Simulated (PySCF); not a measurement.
**CH$_{6}$Si: a changed input and its effect**

System: CH$_{6}$Si, SMILES C[SiH3].
Method of run 1: RKS PBE-D4/def2-SVP (PySCF 2.14.0).

Text and figures count atoms from 1; the logs count them from 0 in places.

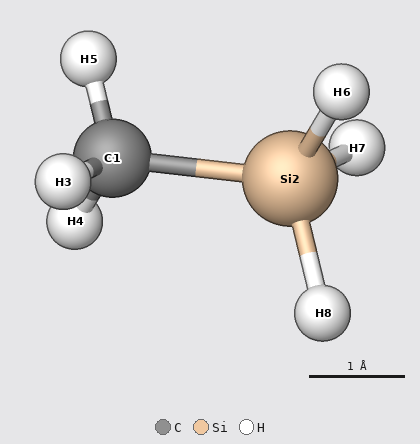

Fig. 1: The structure (ball-and-stick view, seen at a tilt; atoms are numbered from 1 in the order of the input). Bond lengths as drawn: C–H 1.11 Å, C–Si 1.89 Å and H–Si 1.51 Å.

### Input file, run 1
```python
import json, numpy as np
from pyscf import gto, scf, dft, mp, cc, lib
mol = gto.M(atom="""
C     -1.289524    -0.154374     0.019218
Si     0.587743     0.070558    -0.008697
H     -1.758712     0.538136     0.746763
H     -1.558338    -1.190459     0.307805
H     -1.725729     0.048725    -0.979536
H      0.951219     1.475743    -0.412012
H      1.224984    -0.878743    -0.989552
H      1.177804    -0.194561     1.351764
""", basis='def2-SVP', charge=0, spin=0, verbose=3, max_memory=4000)
def mean_field(mol):
    mf = dft.RKS(mol, xc='pbe').density_fit()
    mf.grids.level = 3
    mf.disp = "d4"
    mf.conv_tol = 1e-10; mf.chkfile = None; mf.max_cycle = 100
    return mf
last = {}
def solved(mol):
    mf = mean_field(mol); mf.kernel(last.get('dm'))
    if not mf.converged: mf = mf.newton().run(mf.mo_coeff, mf.mo_occ).undo_soscf()
    assert mf.converged
    last['dm'] = mf.make_rdm1()
    return mf
out = {}
def energy(mol, gradient=False):
    mf = out['mf'] = solved(mol)
    e = mf.e_tot
    out.update(e=e, ref=mf.e_tot)
    if not gradient: return e
    return e, mf.nuc_grad_method().kernel()
from pyscf.geomopt import as_pyscf_method, geometric_solver
def step(mol):
    mol.verbose = 0; e, g = energy(mol, True)
    print('step  E = %.8f Eh   largest gradient = %.2e Eh/bohr' % (e, abs(g).max()), flush=True); out.setdefault('path', []).append(e)
    return e, g
done, mol = geometric_solver.kernel(as_pyscf_method(mol, step), maxsteps=150, convergence_gmax=3.9e-05, convergence_grms=2.6e-05, convergence_dmax=0.002, convergence_drms=1.3e-03, convergence_energy=1e-06, logIni='quiet.ini')
assert done
print('relaxation converged; final geometry (angstrom):')
print(mol.tostring('raw'))
mol.verbose = 3
print('Total energy: %.8f Eh' % energy(mol))
mf = out.pop('mf')
out['dipole'] = mf.dip_moment(unit='Debye').tolist()
out['x'] = mol.atom_coords(unit='angstrom').tolist()
json.dump(out, open('result.json', 'w'))
```

Launched with:
```bash
OMP_NUM_THREADS=2 python input.py
```

Hardware: 2 threads of Intel Xeon @ 2.50GHz (Skylake/Cascade Lake), 189 GiB of memory available, shared host.

### Output (run 1)
```
step  E = -330.86216531 Eh   largest gradient = 2.07e-05 Eh/bohr
step  E = -330.86216535 Eh   largest gradient = 1.72e-05 Eh/bohr
relaxation converged; final geometry (angstrom):
C          -1.28957434       -0.15436842        0.01922572
Si          0.58769974        0.07060205       -0.00868224
H          -1.75882299        0.53831308        0.74655185
H          -1.55831664       -1.19037582        0.30812146
H          -1.72576589        0.04838000       -0.97959220
H           0.95123210        1.47586491       -0.41177603
H           1.22494597       -0.87856534       -0.98970686
H           1.17778249       -0.19475313        1.35175469
converged SCF energy = -330.862165349548
Total energy: -330.86216535 Eh
Dipole moment(X, Y, Z, Debye): -0.81971, -0.09826,  0.01217
```

For run 2 the input was changed thus:
```diff
-    mf = dft.RKS(mol, xc='pbe').density_fit()
+    mf = dft.RKS(mol, xc='lda,pw').density_fit()
-    mf.disp = "d4"
```

Predict how the results change.

The total energies belong to different methods, so their difference says nothing on which is more stable or more accurate. The functional changes from PBE to lda,pw.

### Output (run 2)
```
step  E = -329.48658056 Eh   largest gradient = 7.25e-03 Eh/bohr
step  E = -329.48671859 Eh   largest gradient = 1.14e-03 Eh/bohr
step  E = -329.48672201 Eh   largest gradient = 2.26e-04 Eh/bohr
step  E = -329.48672247 Eh   largest gradient = 3.37e-05 Eh/bohr
relaxation converged; final geometry (angstrom):
C          -1.28103360       -0.15328256        0.01912408
Si          0.57588787        0.06931694       -0.00845511
H          -1.75033870        0.54112012        0.74713811
H          -1.54926129       -1.19075403        0.30921214
H          -1.71702574        0.04914079       -0.98156764
H           0.94329244        1.47518085       -0.41105603
H           1.21695928       -0.87899899       -0.98991464
H           1.16985283       -0.19611644        1.35179393
converged SCF energy = -329.48672247124
Total energy: -329.48672247 Eh
Dipole moment(X, Y, Z, Debye): -0.88842, -0.10651,  0.01318
```

### The two runs side by side

| quantity | run 1 | run 2 |
| --- | --- | --- |
| outcome | converged | converged |
| total energy (hartree) | −330.862165 | −329.486722 |
| wall time (shared host) | 12 s | 15 s |
